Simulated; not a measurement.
# Run report: C$_{3}$H$_{12}$N$_{2}$OSi, molecular dynamics (part 1 of 3)

C$_{3}$H$_{12}$N$_{2}$OSi, computed with RKS PBE/STO-3G.

It belongs to a series of runs on one base structure; here: dynamics from the last frame of an earlier run. Figures and captions count atoms from 1; the log counts them from 0 in places.

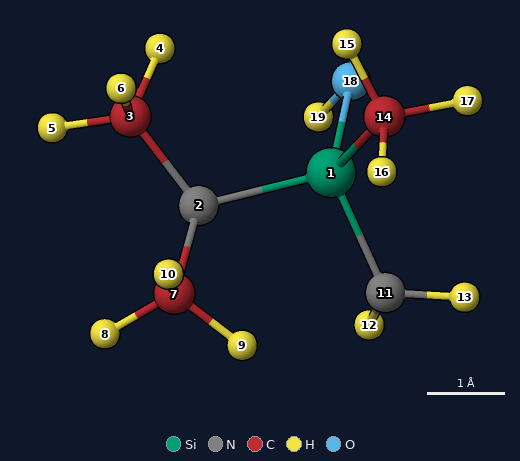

The starting structure (ball-and-stick view, seen on its broad side; atoms are numbered from 1 in the order of the input). Bond lengths as drawn: C–H 1.10 to 1.14 Å, C–N 1.49 to 1.50 Å, C–Si 1.88 Å, H–N 1.04 to 1.05 Å, H–O 1.04 Å, N–Si 1.74 to 1.79 Å and O–Si 1.73 Å.

### Key numbers

```csv
quantity,value
outcome,finished
mean temperature over the second half,1097 K
trajectory,"215 steps, 107.5 fs"
ensemble,nvt_nose_hoover
temperature in the input,1000.0 K
time step,0.5 fs
potential energy (last step),−15997.7937 eV
mean-field energy (last step),−15997.7937 eV
largest force (length of the vector) (last step),5.483 eV/Å
hardware,"1 thread of Intel Xeon @ 2.50GHz (Skylake/Cascade Lake), 189 GiB of memory available, shared host"
wall time,39 min
peak memory,0.13 GiB
```

### Remarks

So short a trajectory is not equilibrated.

### Input file
```yaml
crystal:
  periodic: [false, false, false]
  atoms:
    - { symbol: Si, position_ang: [-0.000336, 0.008386, 0.07644] }
    - { symbol: "N", position_ang: [0.131444, -0.432038, 1.808079] }
    - { symbol: C, position_ang: [-1.192331, -0.4859, 2.489635] }
    - { symbol: H, position_ang: [-1.934282, -1.033643, 1.825738] }
    - { symbol: H, position_ang: [-1.178247, -1.097061, 3.416974] }
    - { symbol: H, position_ang: [-1.689301, 0.485099, 2.75797] }
    - { symbol: C, position_ang: [1.110265, 0.446219, 2.520726] }
    - { symbol: H, position_ang: [1.50874, -0.075199, 3.420652] }
    - { symbol: H, position_ang: [1.940306, 0.591525, 1.776509] }
    - { symbol: H, position_ang: [0.727341, 1.477741, 2.776191] }
    - { symbol: "N", position_ang: [1.685968, 0.065261, -0.351777] }
    - { symbol: H, position_ang: [2.165318, -0.852983, -0.258807] }
    - { symbol: H, position_ang: [1.909859, 0.427368, -1.311657] }
    - { symbol: C, position_ang: [-0.773416, 1.65652, -0.403654] }
    - { symbol: H, position_ang: [-1.818853, 1.731341, -0.061613] }
    - { symbol: H, position_ang: [-0.162085, 2.517896, -0.057618] }
    - { symbol: H, position_ang: [-0.768781, 1.695462, -1.533451] }
    - { symbol: O, position_ang: [-0.997548, -1.198841, -0.656141] }
    - { symbol: H, position_ang: [-0.521975, -2.065472, -0.330097] }
basis:
  gaussian: { orbitals: STO-3G }
hamiltonian:
  xc: pbe
md:
  timestep: 0.5
  n_steps: 215
  ensemble: nvt_nose_hoover
  temperature: 1000.0
  initial_velocities: maxwell_boltzmann
  seed: 216014
  nose_hoover: { tau: 20.0, chain_length: 3 }
```

Launch command:
```bash
dft run input.yaml --threads 1 --pin off --max-ram 2048MiB --backend cpu --events-out ev --progress --plain --runs-dir out
```

### What the program printed
```
Engine: dft, x86_64-unknown-linux-gnu
Functional definition: PBE
  parameter kappa = 0.804
  parameter beta = 0.06672455060314922
  exchange = pbe_x(kappa = kappa, mu = beta*pi^2/3)
  correlation = pbe_c(beta = beta)
758 factors; integrals over basis functions are off by at most 1.2e-5 eV
mean field evaluation 1: about -15996.6107 eV, gradient 3.4e1 eV
mean field evaluation 2: about -15993.8119 eV, gradient 4.6e1 eV
mean field evaluation 4: about -16000.2406 eV, gradient 2.5e0 eV
mean field evaluation 8: about -16000.0724 eV, gradient 4.1e-2 eV
mean field evaluation 16: about -16000.0724 eV, gradient 1.1e-5 eV
mean field -16000.07244447 eV, -587.9918170958 hartree, gradient 1.1e-5 eV, S^2 0.000000; 0 other end points of the search recorded, 0 dependent functions left out
the calculation of the forces begins
reference -16000.07247580 eV, -587.9918182472 hartree; 33, 33 occupied and 18, 18 virtual orbitals, 758 factors
md step     0: t =     0.00 fs  T =  1000.0 K  F+E_penalty+E_count = -16000.07244447 eV  E_kin = 2.197420 eV  conserved = -15997.87502449 eV  (24 SCF iters)
these checks for a lower state are left out or cut short: starts, cluster_reference, orbital_swaps, neighbouring_geometries, increment
758 factors; integrals over basis functions are off by at most 1.2e-5 eV
mean field -15999.98408991 eV, -587.9885701255 hartree, gradient 9.8e-6 eV, S^2 0.000000; 0 other end points of the search recorded, 0 dependent functions left out
the calculation of the forces begins
reference -15999.98412117 eV, -587.9885712742 hartree; 33, 33 occupied and 18, 18 virtual orbitals, 758 factors
md step     1: t =     0.50 fs  T =   960.8 K  F+E_penalty+E_count = -15999.98408991 eV  E_kin = 2.111209 eV  conserved = -15997.87289356 eV  (26 SCF iters)
[... from here on the SCF iterations and repeated set-up lines of each step are left out, up to the last step ...]
md step     2: t =     1.00 fs  T =   873.8 K  F+E_penalty+E_count = -15999.78915987 eV  E_kin = 1.920003 eV  conserved = -15997.86929407 eV  (26 SCF iters)
md step     3: t =     1.50 fs  T =   763.9 K  F+E_penalty+E_count = -15999.54342920 eV  E_kin = 1.678601 eV  conserved = -15997.86536112 eV  (27 SCF iters)
md step     4: t =     2.00 fs  T =   658.9 K  F+E_penalty+E_count = -15999.30862335 eV  E_kin = 1.447799 eV  conserved = -15997.86215879 eV  (26 SCF iters)
md step     5: t =     2.50 fs  T =   581.2 K  F+E_penalty+E_count = -15999.13512282 eV  E_kin = 1.277158 eV  conserved = -15997.86057492 eV  (27 SCF iters)
md step     6: t =     3.00 fs  T =   542.2 K  F+E_penalty+E_count = -15999.04798595 eV  E_kin = 1.191416 eV  conserved = -15997.86098160 eV  (27 SCF iters)
md step     7: t =     3.50 fs  T =   539.3 K  F+E_penalty+E_count = -15999.04121960 eV  E_kin = 1.185044 eV  conserved = -15997.86300742 eV  (28 SCF iters)
md step     8: t =     4.00 fs  T =   558.6 K  F+E_penalty+E_count = -15999.08333281 eV  E_kin = 1.227546 eV  conserved = -15997.86578279 eV  (28 SCF iters)
md step     9: t =     4.50 fs  T =   580.9 K  F+E_penalty+E_count = -15999.13076603 eV  E_kin = 1.276381 eV  conserved = -15997.86837224 eV  (28 SCF iters)
md step    10: t =     5.00 fs  T =   587.9 K  F+E_penalty+E_count = -15999.14298406 eV  E_kin = 1.291814 eV  conserved = -15997.86994938 eV  (28 SCF iters)
md step    11: t =     5.50 fs  T =   569.1 K  F+E_penalty+E_count = -15999.09609052 eV  E_kin = 1.250489 eV  conserved = -15997.86980979 eV  (28 SCF iters)
md step    12: t =     6.00 fs  T =   526.1 K  F+E_penalty+E_count = -15998.99376737 eV  E_kin = 1.156135 eV  conserved = -15997.86766324 eV  (27 SCF iters)
md step    13: t =     6.50 fs  T =   474.5 K  F+E_penalty+E_count = -15998.87082272 eV  E_kin = 1.042680 eV  conserved = -15997.86418133 eV  (28 SCF iters)
md step    14: t =     7.00 fs  T =   438.3 K  F+E_penalty+E_count = -15998.78191094 eV  E_kin = 0.963078 eV  conserved = -15997.86105022 eV  (28 SCF iters)
md step    15: t =     7.50 fs  T =   439.0 K  F+E_penalty+E_count = -15998.77580407 eV  E_kin = 0.964740 eV  conserved = -15997.85994269 eV  (27 SCF iters)
md step    16: t =     8.00 fs  T =   484.9 K  F+E_penalty+E_count = -15998.87024660 eV  E_kin = 1.065576 eV  conserved = -15997.86133123 eV  (26 SCF iters)
md step    17: t =     8.50 fs  T =   567.1 K  F+E_penalty+E_count = -15999.04427394 eV  E_kin = 1.246190 eV  conserved = -15997.86441312 eV  (24 SCF iters)
md step    18: t =     9.00 fs  T =   664.6 K  F+E_penalty+E_count = -15999.24977060 eV  E_kin = 1.460395 eV  conserved = -15997.86783372 eV  (26 SCF iters)
md step    19: t =     9.50 fs  T =   753.1 K  F+E_penalty+E_count = -15999.43209238 eV  E_kin = 1.654878 eV  conserved = -15997.87037629 eV  (26 SCF iters)
md step    20: t =    10.00 fs  T =   813.5 K  F+E_penalty+E_count = -15999.54902175 eV  E_kin = 1.787642 eV  conserved = -15997.87142824 eV  (27 SCF iters)
md step    21: t =    10.50 fs  T =   836.5 K  F+E_penalty+E_count = -15999.58088872 eV  E_kin = 1.838212 eV  conserved = -15997.87104461 eV  (27 SCF iters)
md step    22: t =    11.00 fs  T =   823.0 K  F+E_penalty+E_count = -15999.53074048 eV  E_kin = 1.808421 eV  conserved = -15997.86958837 eV  (26 SCF iters)
md step    23: t =    11.50 fs  T =   781.8 K  F+E_penalty+E_count = -15999.41932473 eV  E_kin = 1.717927 eV  conserved = -15997.86742124 eV  (28 SCF iters)
md step    24: t =    12.00 fs  T =   727.4 K  F+E_penalty+E_count = -15999.27927201 eV  E_kin = 1.598500 eV  conserved = -15997.86495304 eV  (26 SCF iters)
md step    25: t =    12.50 fs  T =   676.7 K  F+E_penalty+E_count = -15999.14811663 eV  E_kin = 1.486933 eV  conserved = -15997.86282825 eV  (26 SCF iters)
md step    26: t =    13.00 fs  T =   643.9 K  F+E_penalty+E_count = -15999.05800207 eV  E_kin = 1.414866 eV  conserved = -15997.86181839 eV  (27 SCF iters)
md step    27: t =    13.50 fs  T =   636.0 K  F+E_penalty+E_count = -15999.02402834 eV  E_kin = 1.397540 eV  conserved = -15997.86231786 eV  (27 SCF iters)
md step    28: t =    14.00 fs  T =   649.9 K  F+E_penalty+E_count = -15999.03842530 eV  E_kin = 1.428182 eV  conserved = -15997.86393028 eV  (28 SCF iters)
md step    29: t =    14.50 fs  T =   675.0 K  F+E_penalty+E_count = -15999.07633942 eV  E_kin = 1.483358 eV  conserved = -15997.86566493 eV  (27 SCF iters)
md step    30: t =    15.00 fs  T =   699.3 K  F+E_penalty+E_count = -15999.11034540 eV  E_kin = 1.536602 eV  conserved = -15997.86667178 eV  (27 SCF iters)
md step    31: t =    15.50 fs  T =   714.7 K  F+E_penalty+E_count = -15999.12312575 eV  E_kin = 1.570487 eV  conserved = -15997.86686926 eV  (26 SCF iters)
md step    32: t =    16.00 fs  T =   718.4 K  F+E_penalty+E_count = -15999.10930187 eV  E_kin = 1.578718 eV  conserved = -15997.86681073 eV  (26 SCF iters)
md step    33: t =    16.50 fs  T =   709.9 K  F+E_penalty+E_count = -15999.06833470 eV  E_kin = 1.560029 eV  conserved = -15997.86680715 eV  (26 SCF iters)
md step    34: t =    17.00 fs  T =   689.3 K  F+E_penalty+E_count = -15999.00049568 eV  E_kin = 1.514715 eV  conserved = -15997.86641095 eV  (27 SCF iters)
md step    35: t =    17.50 fs  T =   659.9 K  F+E_penalty+E_count = -15998.91285742 eV  E_kin = 1.450069 eV  conserved = -15997.86504137 eV  (26 SCF iters)
md step    36: t =    18.00 fs  T =   631.3 K  F+E_penalty+E_count = -15998.82693695 eV  E_kin = 1.387288 eV  conserved = -15997.86286299 eV  (25 SCF iters)
md step    37: t =    18.50 fs  T =   618.3 K  F+E_penalty+E_count = -15998.77570783 eV  E_kin = 1.358562 eV  conserved = -15997.86089468 eV  (27 SCF iters)
md step    38: t =    19.00 fs  T =   633.5 K  F+E_penalty+E_count = -15998.78799850 eV  E_kin = 1.392092 eV  conserved = -15997.86043672 eV  (27 SCF iters)
md step    39: t =    19.50 fs  T =   679.6 K  F+E_penalty+E_count = -15998.86892550 eV  E_kin = 1.493257 eV  conserved = -15997.86212519 eV  (26 SCF iters)
md step    40: t =    20.00 fs  T =   744.3 K  F+E_penalty+E_count = -15998.99055228 eV  E_kin = 1.635538 eV  conserved = -15997.86522944 eV  (27 SCF iters)
md step    41: t =    20.50 fs  T =   805.7 K  F+E_penalty+E_count = -15999.10263322 eV  E_kin = 1.770386 eV  conserved = -15997.86810187 eV  (27 SCF iters)
md step    42: t =    21.00 fs  T =   842.1 K  F+E_penalty+E_count = -15999.15710471 eV  E_kin = 1.850379 eV  conserved = -15997.86940286 eV  (26 SCF iters)
md step    43: t =    21.50 fs  T =   841.8 K  F+E_penalty+E_count = -15999.12904415 eV  E_kin = 1.849779 eV  conserved = -15997.86877123 eV  (27 SCF iters)
md step    44: t =    22.00 fs  T =   806.4 K  F+E_penalty+E_count = -15999.02359345 eV  E_kin = 1.772101 eV  conserved = -15997.86663783 eV  (26 SCF iters)
md step    45: t =    22.50 fs  T =   748.7 K  F+E_penalty+E_count = -15998.87023806 eV  E_kin = 1.645160 eV  conserved = -15997.86385666 eV  (26 SCF iters)
md step    46: t =    23.00 fs  T =   686.5 K  F+E_penalty+E_count = -15998.70978382 eV  E_kin = 1.508522 eV  conserved = -15997.86140715 eV  (27 SCF iters)
md step    47: t =    23.50 fs  T =   636.5 K  F+E_penalty+E_count = -15998.57908482 eV  E_kin = 1.398580 eV  conserved = -15997.86001222 eV  (28 SCF iters)
md step    48: t =    24.00 fs  T =   608.6 K  F+E_penalty+E_count = -15998.49959003 eV  E_kin = 1.337254 eV  conserved = -15997.85980439 eV  (28 SCF iters)
md step    49: t =    24.50 fs  T =   604.7 K  F+E_penalty+E_count = -15998.47447719 eV  E_kin = 1.328716 eV  conserved = -15997.86049769 eV  (27 SCF iters)
md step    50: t =    25.00 fs  T =   620.0 K  F+E_penalty+E_count = -15998.49222955 eV  E_kin = 1.362312 eV  conserved = -15997.86183084 eV  (27 SCF iters)
md step    51: t =    25.50 fs  T =   644.8 K  F+E_penalty+E_count = -15998.53096267 eV  E_kin = 1.416793 eV  conserved = -15997.86351566 eV  (26 SCF iters)
md step    52: t =    26.00 fs  T =   667.2 K  F+E_penalty+E_count = -15998.56392847 eV  E_kin = 1.466134 eV  conserved = -15997.86485638 eV  (27 SCF iters)
md step    53: t =    26.50 fs  T =   678.1 K  F+E_penalty+E_count = -15998.57039267 eV  E_kin = 1.490174 eV  conserved = -15997.86502335 eV  (27 SCF iters)
md step    54: t =    27.00 fs  T =   676.1 K  F+E_penalty+E_count = -15998.54751156 eV  E_kin = 1.485784 eV  conserved = -15997.86395142 eV  (27 SCF iters)
md step    55: t =    27.50 fs  T =   667.8 K  F+E_penalty+E_count = -15998.51094721 eV  E_kin = 1.467388 eV  conserved = -15997.86263735 eV  (26 SCF iters)
md step    56: t =    28.00 fs  T =   661.6 K  F+E_penalty+E_count = -15998.48057473 eV  E_kin = 1.453783 eV  conserved = -15997.86214181 eV  (28 SCF iters)
md step    57: t =    28.50 fs  T =   661.8 K  F+E_penalty+E_count = -15998.46533954 eV  E_kin = 1.454175 eV  conserved = -15997.86233873 eV  (28 SCF iters)
md step    58: t =    29.00 fs  T =   668.5 K  F+E_penalty+E_count = -15998.46446020 eV  E_kin = 1.469070 eV  conserved = -15997.86211374 eV  (28 SCF iters)
md step    59: t =    29.50 fs  T =   684.1 K  F+E_penalty+E_count = -15998.48202463 eV  E_kin = 1.503173 eV  conserved = -15997.86103225 eV  (28 SCF iters)
md step    60: t =    30.00 fs  T =   714.4 K  F+E_penalty+E_count = -15998.53224420 eV  E_kin = 1.569751 eV  conserved = -15997.86028285 eV  (28 SCF iters)
md step    61: t =    30.50 fs  T =   762.4 K  F+E_penalty+E_count = -15998.62286261 eV  E_kin = 1.675373 eV  conserved = -15997.86134324 eV  (28 SCF iters)
md step    62: t =    31.00 fs  T =   819.8 K  F+E_penalty+E_count = -15998.73493002 eV  E_kin = 1.801427 eV  conserved = -15997.86405885 eV  (28 SCF iters)
md step    63: t =    31.50 fs  T =   867.5 K  F+E_penalty+E_count = -15998.82515125 eV  E_kin = 1.906178 eV  conserved = -15997.86672343 eV  (28 SCF iters)
md step    64: t =    32.00 fs  T =   886.4 K  F+E_penalty+E_count = -15998.85056703 eV  E_kin = 1.947823 eV  conserved = -15997.86768237 eV  (28 SCF iters)
md step    65: t =    32.50 fs  T =   868.6 K  F+E_penalty+E_count = -15998.79356544 eV  E_kin = 1.908638 eV  conserved = -15997.86640038 eV  (28 SCF iters)
md step    66: t =    33.00 fs  T =   821.1 K  F+E_penalty+E_count = -15998.67086432 eV  E_kin = 1.804230 eV  conserved = -15997.86348329 eV  (28 SCF iters)
md step    67: t =    33.50 fs  T =   762.5 K  F+E_penalty+E_count = -15998.52488636 eV  E_kin = 1.675539 eV  conserved = -15997.86024098 eV  (26 SCF iters)
md step    68: t =    34.00 fs  T =   714.3 K  F+E_penalty+E_count = -15998.40389480 eV  E_kin = 1.569605 eV  conserved = -15997.85809224 eV  (26 SCF iters)
md step    69: t =    34.50 fs  T =   691.0 K  F+E_penalty+E_count = -15998.34024934 eV  E_kin = 1.518372 eV  conserved = -15997.85790038 eV  (27 SCF iters)
md step    70: t =    35.00 fs  T =   694.2 K  F+E_penalty+E_count = -15998.33700376 eV  E_kin = 1.525559 eV  conserved = -15997.85952271 eV  (27 SCF iters)
md step    71: t =    35.50 fs  T =   713.7 K  F+E_penalty+E_count = -15998.36978270 eV  E_kin = 1.568296 eV  conserved = -15997.86184291 eV  (27 SCF iters)
md step    72: t =    36.00 fs  T =   734.1 K  F+E_penalty+E_count = -15998.40346279 eV  E_kin = 1.613116 eV  conserved = -15997.86334444 eV  (26 SCF iters)
md step    73: t =    36.50 fs  T =   745.3 K  F+E_penalty+E_count = -15998.41487002 eV  E_kin = 1.637735 eV  conserved = -15997.86305082 eV  (26 SCF iters)
md step    74: t =    37.00 fs  T =   748.5 K  F+E_penalty+E_count = -15998.40724673 eV  E_kin = 1.644851 eV  conserved = -15997.86135627 eV  (25 SCF iters)
md step    75: t =    37.50 fs  T =   753.8 K  F+E_penalty+E_count = -15998.40434258 eV  E_kin = 1.656460 eV  conserved = -15997.85997602 eV  (28 SCF iters)
md step    76: t =    38.00 fs  T =   769.3 K  F+E_penalty+E_count = -15998.42551172 eV  E_kin = 1.690377 eV  conserved = -15997.86056587 eV  (28 SCF iters)
md step    77: t =    38.50 fs  T =   791.0 K  F+E_penalty+E_count = -15998.46202777 eV  E_kin = 1.738135 eV  conserved = -15997.86300006 eV  (28 SCF iters)
md step    78: t =    39.00 fs  T =   804.0 K  F+E_penalty+E_count = -15998.47887983 eV  E_kin = 1.766747 eV  conserved = -15997.86521384 eV  (28 SCF iters)
md step    79: t =    39.50 fs  T =   794.7 K  F+E_penalty+E_count = -15998.44421408 eV  E_kin = 1.746282 eV  conserved = -15997.86500723 eV  (28 SCF iters)
md step    80: t =    40.00 fs  T =   764.3 K  F+E_penalty+E_count = -15998.36079891 eV  E_kin = 1.679426 eV  conserved = -15997.86212403 eV  (28 SCF iters)
md step    81: t =    40.50 fs  T =   730.3 K  F+E_penalty+E_count = -15998.26960972 eV  E_kin = 1.604884 eV  conserved = -15997.85868866 eV  (28 SCF iters)
md step    82: t =    41.00 fs  T =   713.9 K  F+E_penalty+E_count = -15998.21925731 eV  E_kin = 1.568745 eV  conserved = -15997.85741585 eV  (28 SCF iters)
md step    83: t =    41.50 fs  T =   722.6 K  F+E_penalty+E_count = -15998.22700689 eV  E_kin = 1.587901 eV  conserved = -15997.85909284 eV  (28 SCF iters)
md step    84: t =    42.00 fs  T =   745.6 K  F+E_penalty+E_count = -15998.26688799 eV  E_kin = 1.638424 eV  conserved = -15997.86203599 eV  (28 SCF iters)
md step    85: t =    42.50 fs  T =   763.2 K  F+E_penalty+E_count = -15998.29319614 eV  E_kin = 1.677004 eV  conserved = -15997.86391026 eV  (27 SCF iters)
md step    86: t =    43.00 fs  T =   761.5 K  F+E_penalty+E_count = -15998.27466637 eV  E_kin = 1.673240 eV  conserved = -15997.86360238 eV  (28 SCF iters)
md step    87: t =    43.50 fs  T =   740.4 K  F+E_penalty+E_count = -15998.21205259 eV  E_kin = 1.627028 eV  conserved = -15997.86161733 eV  (28 SCF iters)
```
